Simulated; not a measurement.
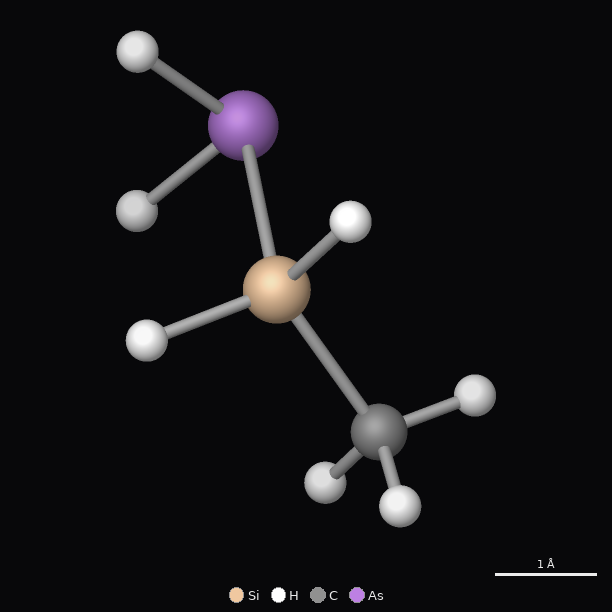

Describe the molecule.

The molecule is CH7AsSi. The point group is C1. Coordination: 1 Si tetrahedral; 1 C tetrahedral; 1 As trigonal pyramidal.

More results for the same structure follow; atom numbers are the same in all pictures, views and colours differ. The geometry was computed by an optimisation with PBE0-D4/def2-TZVP.

**Geometry**

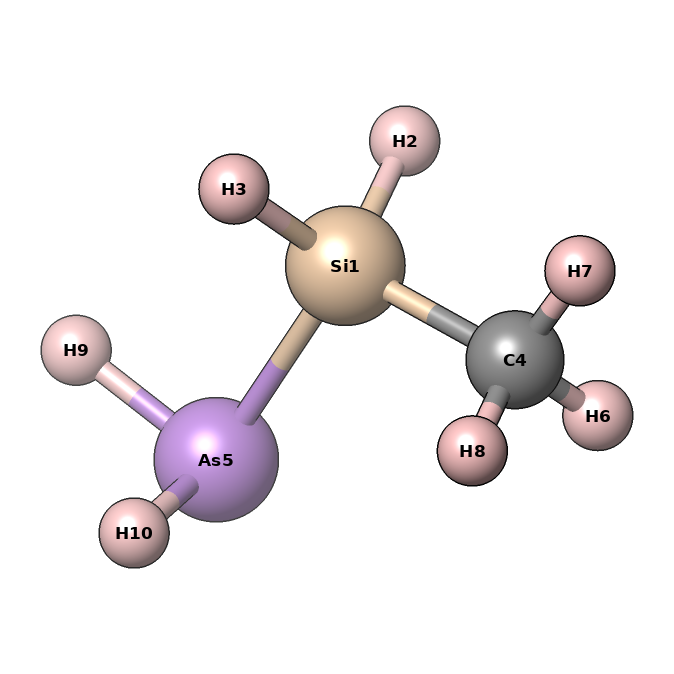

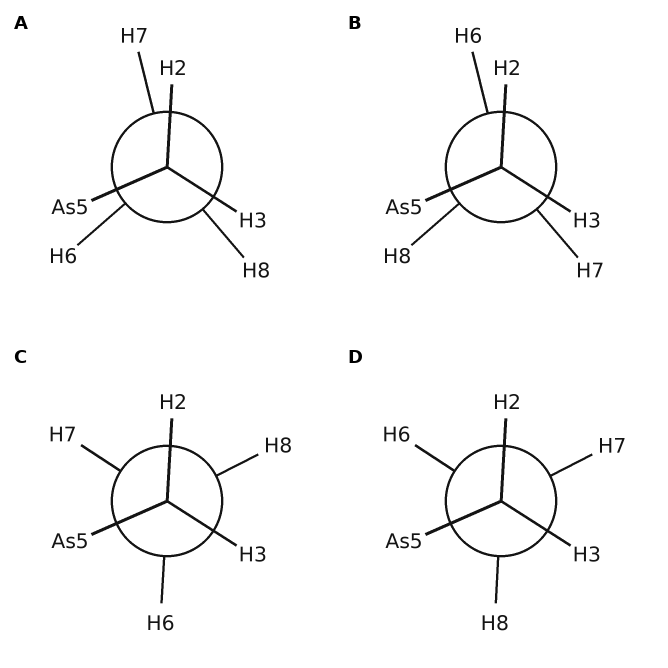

Depth is shown by fading: the farther an atom, the more it takes the colour of the background. Bonds that would overlap in a projection are set slightly apart.

Which Newman projection shows the view along Si1–C4, with Si1 in front?

D. The torsion angle As5–Si1–C4–H6 is 57°, synclinal (gauche).

**Charges**

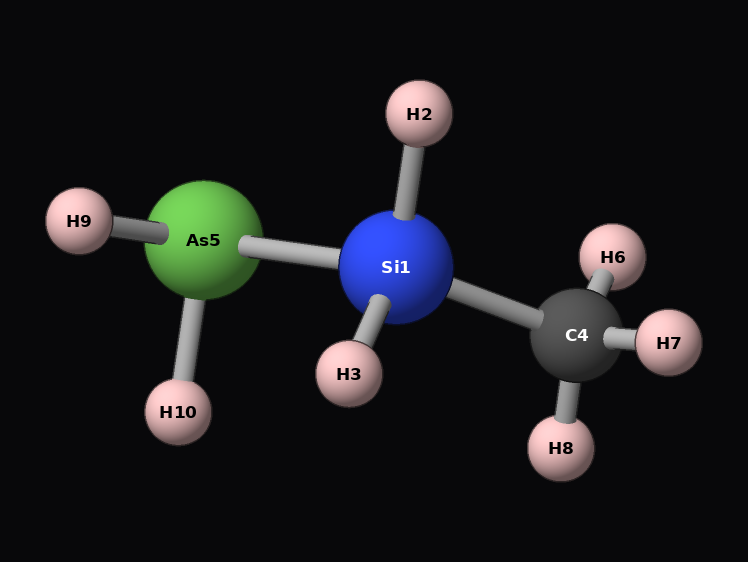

The questions are on Mulliken charges. Method: RKS PBE0-D4/def2-TZVP.

Which atom carries the highest charge (most positive or least negative)?

Si1 (0.16 e).

And the lowest?

C4 (−0.49 e).

Give the Mulliken charges atom by atom.

```tsv
atom	value (e)
Si1	0.16
H2	−0.02
H3	−0.02
C4	−0.49
As5	−0.21
H6	0.15
H7	0.14
H8	0.14
H9	0.07
H10	0.07
```

**Dipole moment**

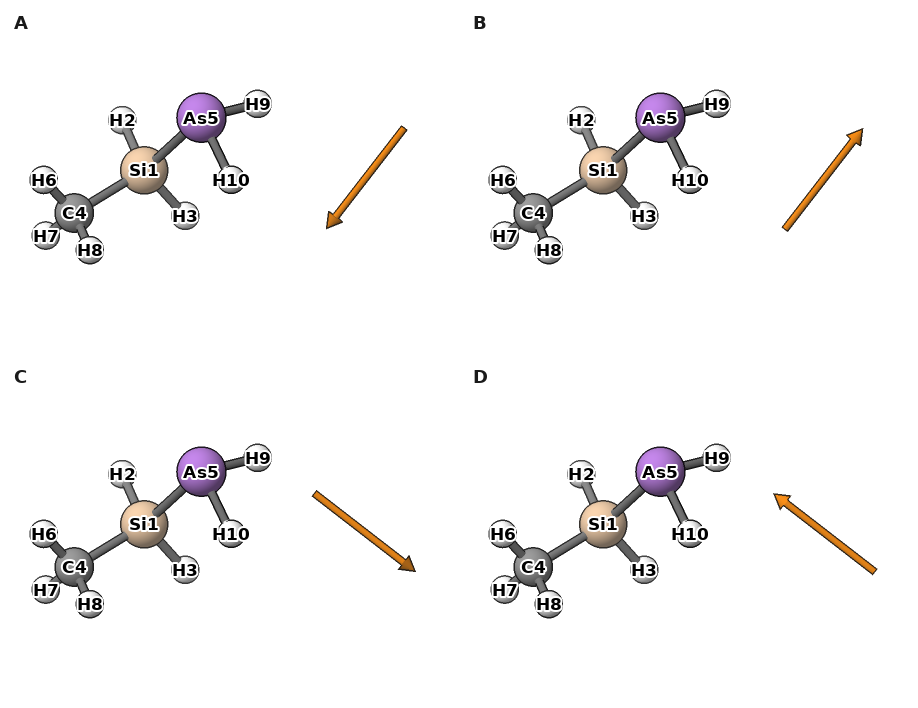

The same molecule four times, each with an arrow. Level of theory: RKS PBE0-D4/def2-TZVP.

Which arrow points along the dipole moment, from the negative to the positive end?

A. The dipole moment is 0.96 D; it points from the side of H9 to the side of H7 (the outermost atoms at the two ends).

**Vibrations**

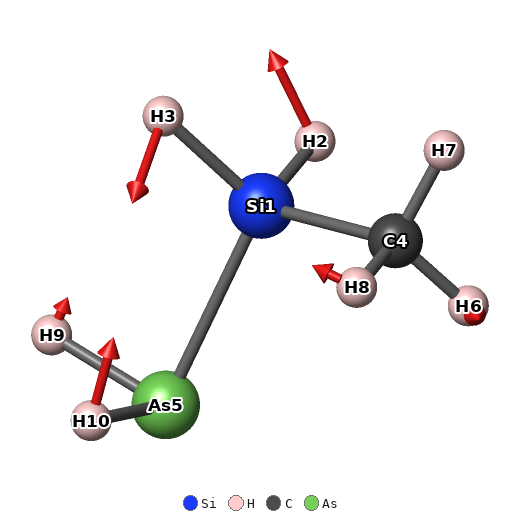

The arrows show one normal mode. Harmonic vibrations computed with RKS PBE0-D4/def2-TZVP at a stationary point of the same level.

What kind of motion is it?

Mostly angle bending.

Estimate its harmonic wavenumber.

427 cm⁻¹; it is mode 5 of 24 counted from the lowest.

Mulliken values depend strongly on the basis set and can even reverse the polarity of a bond.

Wall time of the runs with 10 atoms in the input: PBE0-D4/def2-TZVP relaxation, 6 s; PBE0-D4/def2-TZVP vibrational analysis, 51 s. They ran on 8 threads of Arm Neoverse V2. Launch command: `dft run in.yaml --threads 8 --pin off --events-out ev --progress --plain --max-ram 19148MiB`. This isn't a like-for-like benchmark. The hosts were shared with other jobs. The program was a development build.
